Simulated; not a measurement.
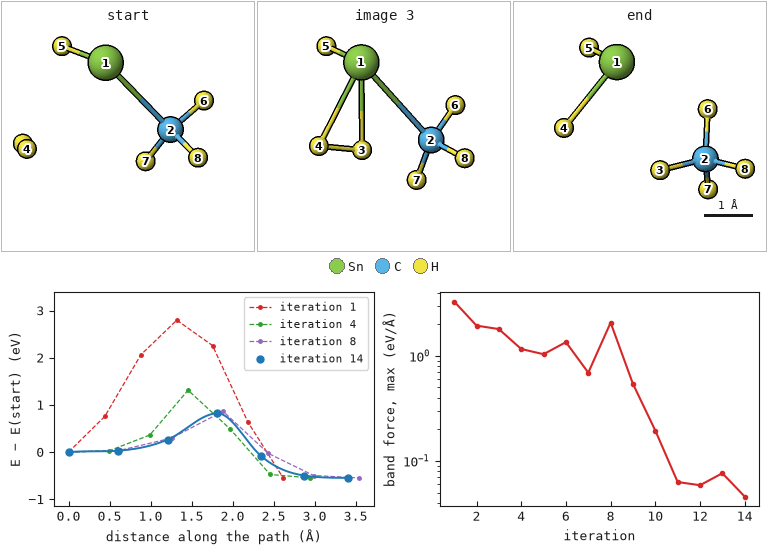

A search for the minimum-energy path of CH6Sn, made up of CH4Sn and H2 by the nudged elastic band. Images are numbered from 0 (start) to 6 (end). The plot follows the band through its iterations. Style: ball-and-stick. Shown at a tilt.

These are results of RKS PBE0-D4/def2-SVP, not measurements.

Input
```yaml
crystal:
  periodic: [false, false, false]
  atoms:
    - {symbol: Sn, position_ang: [-1.070929, 0.911721, 0.271837]}
    - {symbol: C, position_ang: [1.058259, 0.483261, -0.044635]}
    - {symbol: H, position_ang: [-1.321233, -1.541690, 0.345263]}
    - {symbol: H, position_ang: [-1.408300, -1.381641, 1.082787]}
    - {symbol: H, position_ang: [-1.544425, 0.219130, -1.296100]}
    - {symbol: H, position_ang: [1.427053, 1.222705, -0.764250]}
    - {symbol: H, position_ang: [1.230189, -0.504833, -0.472949]}
    - {symbol: H, position_ang: [1.629584, 0.591248, 0.877946]}
basis:
  gaussian: {orbitals: def2-SVP}
hamiltonian: {xc: pbe0, dispersion: d4}
neb:
  images: 5
  climbing: true
  max_iterations: 40
  initial_path: idpp
  final_atoms:
    - {symbol: Sn, position_ang: [-1.816617, 0.779911, 0.365124]}
    - {symbol: C, position_ang: [1.148211, -0.045352, 0.058639]}
    - {symbol: H, position_ang: [0.335072, -0.689522, 0.414760]}
    - {symbol: H, position_ang: [-2.081124, -0.933561, 0.742264]}
    - {symbol: H, position_ang: [-1.869075, 0.426397, -1.370929]}
    - {symbol: H, position_ang: [0.789659, 0.767133, -0.578290]}
    - {symbol: H, position_ang: [1.807745, -0.672323, -0.541291]}
    - {symbol: H, position_ang: [1.686329, 0.367216, 0.909623]}
```

Command:
```bash
dft run in.yaml --threads 2 --pin off --events-out ev --progress --plain --max-ram 4352MiB
```

How did the profile develop, and is the result final?

The run is converged, with reservations. The band converged in 14 iterations. The largest component of the band force went from 3.3 to 0.046 eV/Å. The climbing image converged on the top of the path. Its curvatures weren't checked. The largest force component is 0.43 eV/Å at the start and 0.24 eV/Å at the end; unless such forces sit on atoms held in place, that end is no minimum, and the barrier measured from it can be far off. The first iteration put the highest image at 2.80 eV. The highest point, image 3, lies 0.82 eV above the start and 1.37 eV above the end; the end is at −0.55 eV relative to the start.

Limits of the set-up: the start holds two separate molecules, 2.4 Å apart at their closest, whose relative position is a soft coordinate.

The run took 2.1 min on 2 threads of Arm Neoverse V2, with other jobs on the host.
